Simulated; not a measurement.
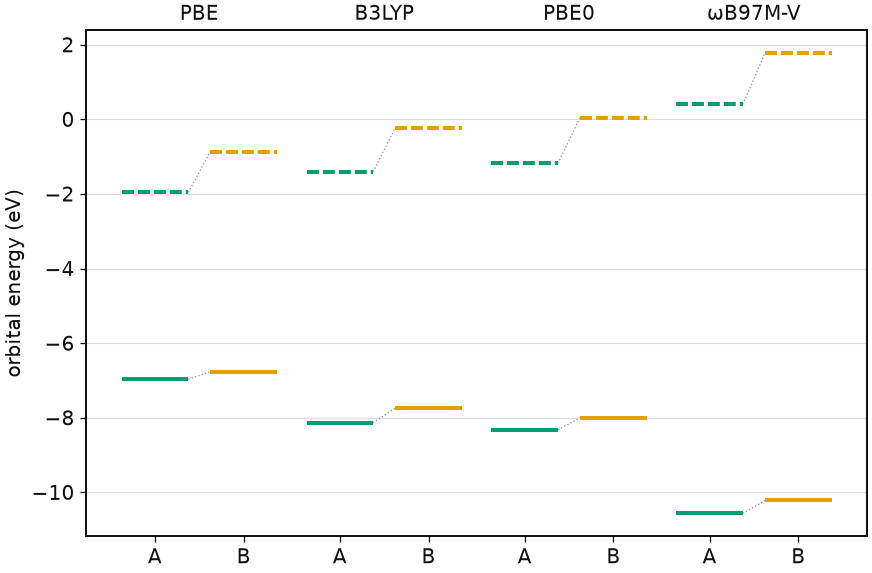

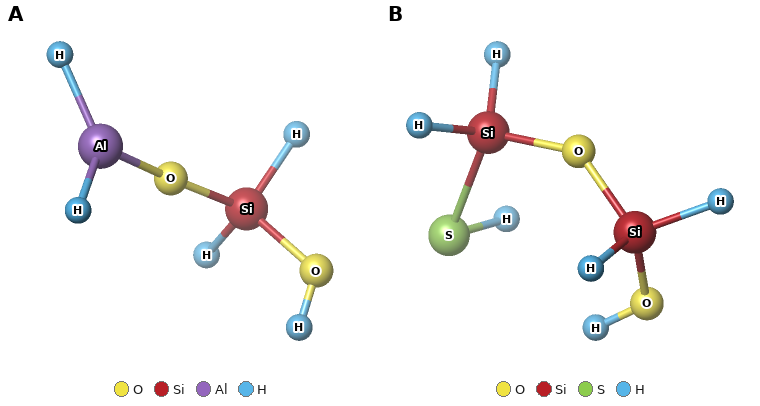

One change: A, AlSiH₅O₂ (SMILES O[SiH2][O][AlH2]), becomes B, Si₂H₆SO₂ (SMILES O[SiH2]O[SiH2]S). AlH₂ on O is replaced by SiH₃S (bound through Si). HOMO (solid) and LUMO (dashed) computed in def2-TZVPP at PBE0-D4/def2-TZVP geometries, both minima by their frequencies, gas phase. Empty levels above zero depend strongly on the basis.

**What does the change do to HOMO and LUMO?**

PBE: the HOMO rises by 0.21 eV, the LUMO rises by 1.09 eV, and the separation goes from 5.01 to 5.90 eV. B3LYP: the HOMO rises by 0.39 eV, the LUMO rises by 1.18 eV, and the separation goes from 6.73 to 7.51 eV. PBE0: the HOMO rises by 0.32 eV, the LUMO rises by 1.23 eV, and the separation goes from 7.14 to 8.05 eV. ωB97M-V: the HOMO rises by 0.35 eV, the LUMO rises by 1.38 eV, and the separation goes from 10.97 to 12.00 eV.

**Do the functionals agree on the effect?**

They agree on the direction for both levels; the HOMO shift lies between 0.21 and 0.39 eV and the LUMO shift between 1.09 and 1.38 eV, while the separations themselves differ by up to 6.1 eV between functionals.

Caveats: one conformer of each flexible molecule.
